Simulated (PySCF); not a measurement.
## Run report: BNH4, NMR shielding calculation

System: BNH4 (Boranamine), SMILES BN.
Method: GIAO PBE0/pcSseg-1 NMR shielding, non-relativistic, gas phase (PySCF 2.14.0).

The geometry comes from this level: GFN2-xTB, MD frame at 12300 fs, 150 K. Figures and captions count atoms from 1; the log counts them from 0 in places.

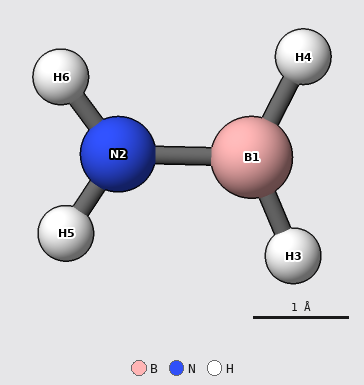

Fig. 1: The input geometry (ball-and-stick view, seen on its broad side; atoms are numbered from 1 in the order of the input). Bond lengths as drawn: B–H 1.13 to 1.19 Å, B–N 1.41 Å and H–N 1.00 to 1.02 Å.

### Input
```
{"job": {"kind": "nmr", "xc": "PBE0", "basis": "pcSseg-1", "pop": false}, "charge": 0, "multiplicity": 1}
B     -1.508867    -2.975580     5.520639
N     -1.174076    -2.236562     4.372646
H     -2.590440    -2.876304     5.836980
H     -0.640618    -3.655636     5.969517
H     -1.853915    -1.686353     3.881590
H     -0.278932    -2.197446     3.894447
```

The first line tells a small driver script what to run in PySCF; the rest is the geometry in Å.

Hardware: 1 CPU thread, shared host.

Launched with:
```bash
OMP_NUM_THREADS=1 python <driver script> task.json out
```

### Log
```
coarse grid: 4632 points
cycle   1  E = -81.8856497336  dE = -1.396e-02  |g| = 3.103e-01  |ddm| = 1.857e+00
cycle   2  E = -81.8827350124  dE =  2.915e-03  |g| = 3.568e-01  |ddm| = 4.560e-01
cycle   3  E = -81.9093746002  dE = -2.664e-02  |g| = 5.789e-02  |ddm| = 2.223e-01
cycle   4  E = -81.9102189744  dE = -8.444e-04  |g| = 1.041e-02  |ddm| = 4.678e-02
cycle   5  E = -81.9102471646  dE = -2.819e-05  |g| = 9.691e-04  |ddm| = 8.147e-03
cycle   6  E = -81.9102474806  dE = -3.160e-07  |g| = 9.134e-05  |ddm| = 1.414e-03
final grid: 43688 points
cycle   7  E = -81.9174002859  dE = -1.193e-05  |g| = 6.282e-03  |ddm| = 1.146e-02
cycle   8  E = -81.9173930578  dE =  7.228e-06  |g| = 8.766e-03  |ddm| = 8.313e-03
cycle   9  E = -81.9174088081  dE = -1.575e-05  |g| = 7.184e-04  |ddm| = 4.713e-03
cycle  10  E = -81.9174089615  dE = -1.535e-07  |g| = 8.812e-05  |ddm| = 6.311e-04
cycle  11  E = -81.9174089633  dE = -1.782e-09  |g| = 1.257e-05  |ddm| = 6.233e-05
cycle  12  E = -81.9174089634  dE = -4.010e-11  |g| = 1.437e-06  |ddm| = 1.052e-05
```

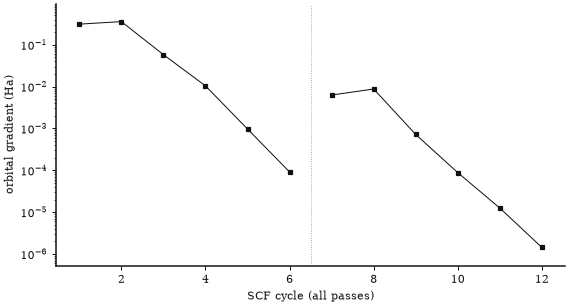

Fig. 2: Convergence of the self-consistent field: orbital gradient against the SCF cycle. The dotted line marks the change from a coarse to the final integration grid. The first 6 cycles use a coarse grid, the final grid takes over at cycle 7, and the field converges after 12 cycles in all.

```
converged SCF energy = -81.9174089634

GIAO shielding tensors (ppm)
atom      isotropic    diamagn.    paramagn.     s11        s22        s33       span
  0 B       62.736     196.334    -133.598     25.023     36.859    126.326    101.303
  1 N      136.793     326.790    -189.997     16.684    172.087    221.609    204.925
  2 H       27.324      28.559      -1.236     24.426     28.111     29.433      5.008
  3 H       26.674      27.745      -1.070     24.300     27.202     28.521      4.221
  4 H       27.182      35.926      -8.744     23.363     24.805     33.377     10.014
  5 H       26.847      35.472      -8.625     23.402     24.105     33.035      9.633
```

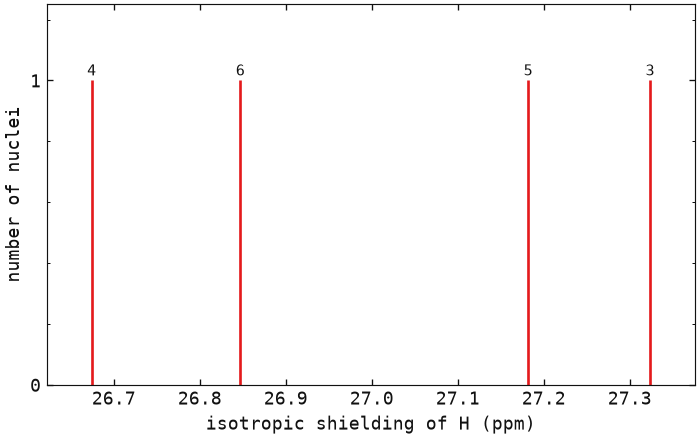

Fig. 3: Isotropic shieldings of the hydrogen nuclei in this fixed geometry, labelled by atom number; shielding grows to the right, so chemical shift grows to the left. The least shielded is H4 (26.7 ppm), the most shielded H3 (27.3 ppm).

### Results in brief

```csv
quantity,value
outcome,converged
total energy,−81.917409 hartree
HOMO,−8.51 eV
LUMO,0.32 eV
dipole moment,1.92 D
"isotropic shielding, B",62.7 ppm
"isotropic shielding, N",136.8 ppm
"isotropic shielding, H",26.7 to 27.3 ppm
wall time,0.97 s
peak memory,0.29 GiB
```

Hardware used: one thread of Arm Neoverse V2. The machine was shared with other jobs.
